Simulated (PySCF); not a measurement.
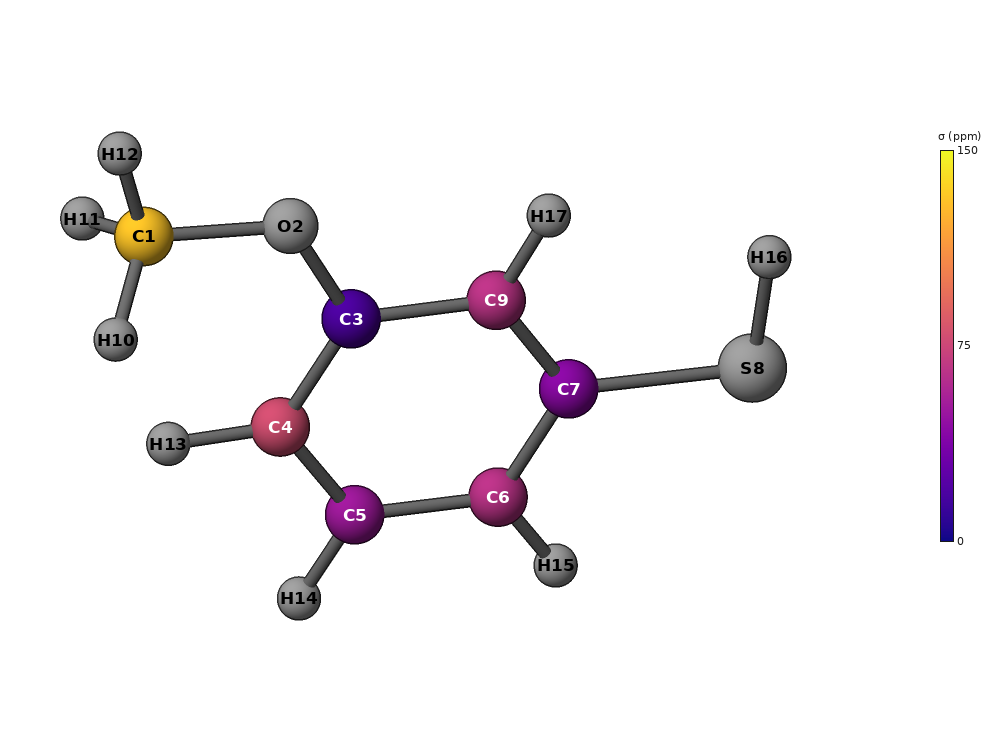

Atoms are coloured by their isotropic NMR shieldings (C only, the others grey). Geometry: an end point of a reaction path computed with GFN2-xTB. Level of theory: GIAO PBE0/pcSseg-1 NMR shielding, non-relativistic, gas phase (PySCF 2.14.0).

Question: Which C atom is the most shielded (lowest chemical shift)?

Answer: C1 (131.3 ppm).

Question: Which C atom is the least shielded (highest chemical shift)?

Answer: C3 (19.8 ppm).

Question: How wide is the range of C shifts?

Answer: 111.5 ppm.

List the isotropic NMR shieldings of the C atoms.

```tsv
atom	σ (ppm)
C1	131.3
C3	19.8
C4	79.4
C5	51.8
C6	65.3
C7	42.8
C9	65.9
```

Time and hardware: the PBE0/pcSseg-1 NMR shielding run behind this (17 atoms in its input) took 38 s on one thread of Intel Xeon Platinum 8581C, with a peak memory of 0.89 GiB. The host was shared, so the time is rough.
